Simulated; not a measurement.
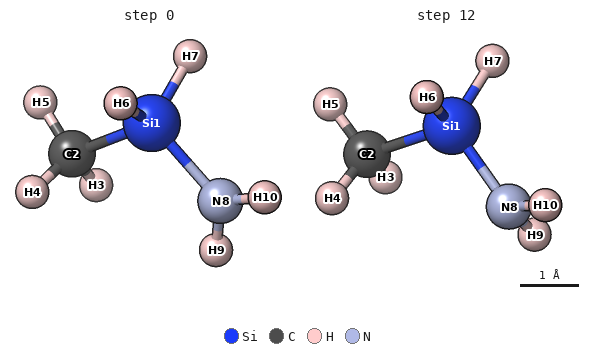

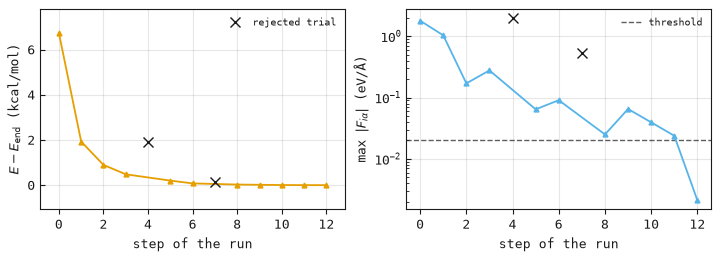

First and last geometry of a relaxation of CH$_{7}$NSi, with the history of the run. Style: ball-and-stick. Shown at a tilt.

The run prepares the start of a later molecular dynamics calculation, from a guessed geometry.

Computed with an electronic-structure code, RKS BLYP/def2-mTZVP.

The input:
```yaml
crystal:
  periodic: [false, false, false]
  atoms:
    - { symbol: Si, position_ang: [0.0, 0.0, 0.0] }
    - { symbol: C, position_ang: [0.0, 0.0, 1.87] }
    - { symbol: H, position_ang: [-0.9996, -0.3092, 2.2405] }
    - { symbol: H, position_ang: [0.7676, -0.7111, 2.2405] }
    - { symbol: H, position_ang: [0.232, 1.0203, 2.2405] }
    - { symbol: H, position_ang: [1.3768, 0.0, -0.4862] }
    - { symbol: H, position_ang: [-0.6877, 1.1914, -0.4862] }
    - { symbol: "N", position_ang: [-0.8572, -1.4851, -0.6061] }
    - { symbol: H, position_ang: [-1.3922, -2.1014, 0.0704] }
    - { symbol: H, position_ang: [-0.8219, -1.7344, -1.6357] }
basis:
  gaussian: { orbitals: def2-mTZVP }
hamiltonian:
  xc: blyp
relax:
  f_tol: 0.02
  max_steps: 40
```

Launched with:
```bash
dft run input.yaml --threads 2 --pin off --max-ram 3072MiB --backend cpu --events-out ev --progress --plain --runs-dir out
```

Question: What do the curves and the structures tell?

Answer: It converged. After 10 accepted moves (12 points after the start) the energy has fallen by 6.73 kcal/mol. The largest force component goes from 1.8 to 0.0021 eV/Å. The line search rejected the trial steps at points 4, 7 of the run, counted from 0. The largest move after the best rigid fit is that of H9, 0.46 Å. By element the largest moves are H 0.46 Å, N 0.20 Å, Si 0.09 Å, C 0.04 Å. Some distances before and after: Si1–N8 1.819 → 1.753 Å, Si1–H7 1.459 → 1.504 Å, N8–H10 1.060 → 1.020 Å, Si1–H6 1.460 → 1.493 Å. Among the angles between lasting bonds that change: H9–N8–H10 120.0° → 109.5°, H7–Si1–N8 109.5° → 115.0°, H6–Si1–N8 109.5° → 105.7°.

| step | E − E(0), kcal/mol | largest force component, eV/Å | note |
| --- | --- | --- | --- |
| 0 | 0.00 | 1.7973 |  |
| 1 | -4.80 | 1.0362 |  |
| 2 | -5.83 | 0.1708 |  |
| 3 | -6.25 | 0.2777 |  |
| 4 | -4.82 | 1.9968 | rejected |
| 5 | -6.53 | 0.0644 |  |
| 6 | -6.65 | 0.0908 |  |
| 7 | -6.58 | 0.5437 | rejected |
| 8 | -6.70 | 0.0251 |  |
| 9 | -6.72 | 0.0653 |  |
| 10 | -6.73 | 0.0395 |  |
| 11 | -6.73 | 0.0239 |  |
| 12 | -6.73 | 0.0021 |  |

A run of the BLYP/def2-mTZVP relaxation behind this (10 atoms in its input) needed 15 s on 2 threads of Arm Neoverse V2, with a peak memory of 0.14 GiB. The host was shared with other jobs. The program was a development build.
